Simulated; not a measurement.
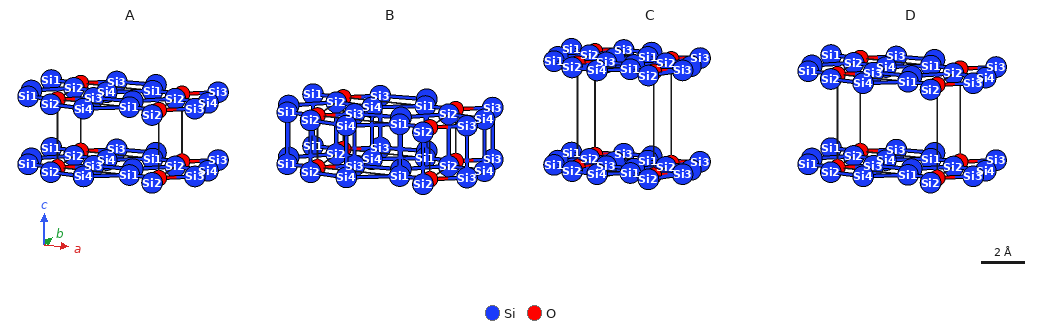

4 geometries from one relaxation of a crystal of Si₅O (a generated structure, set up in P-62m) (coarse preliminary run), in shuffled order. Style: ball-and-stick. Shown: the cell of the calculation, slightly off an axis.

The calculation used DFT PBE, scalar-relativistic, plane waves, PAW. Settings: plane-wave cutoff 420 eV; k-point mesh 6 × 6 × 4; occupations gaussian; smearing width 0.1 eV; no spin polarisation; cell and atoms relaxed; force threshold 0.04 eV/Å; at most 70 steps.

Question: Order the frames from highest to lowest energy.

Answer: C, D, A, B. They are steps 0, 7, 12, 28, at +7546 meV per atom, +578 meV per atom, +338 meV per atom relative to the last. The largest moves relative to the cell, 0.27 Å, are those of Si atoms. O stays in place. The volume changes by +8.4 %, with a = b 4.683 → 6.897 Å (+47.3 %), c 4.909 → 2.453 Å (−50.0 %). Among the contacts that change: Si–Si 4.909 → 2.453 Å, Si–Si 2.816 → 4.420 Å, Si–Si 3.062 → 4.392 Å, Si–Si 2.704 → 3.982 Å. Among the angles between lasting bonds that change: Si–Si–Si 112.5° → 102.6°, Si–Si–O 123.8° → 128.7°. The space group stays P-62m (No. 189). Over 25 accepted moves (28 points after the start) the energy falls by 7546 meV per atom. Largest force component: 14 eV/Å at the start, 0.0095 eV/Å at the end. The pressure goes from 205.39 to 0.08 GPa. The line search rejected the trial step at point 24 of the run, counted from 0. The SCF was repeated twice at an unchanged geometry on a basis and grid sized afresh for the cell, which shifted the energy by 151 meV per atom at most. The run took 3.8 min on 1 thread of Intel(R) Xeon(R) Processor @ 2.50GHz (Skylake/Cascade Lake), with other jobs on the host, peak memory 0.36 GiB.
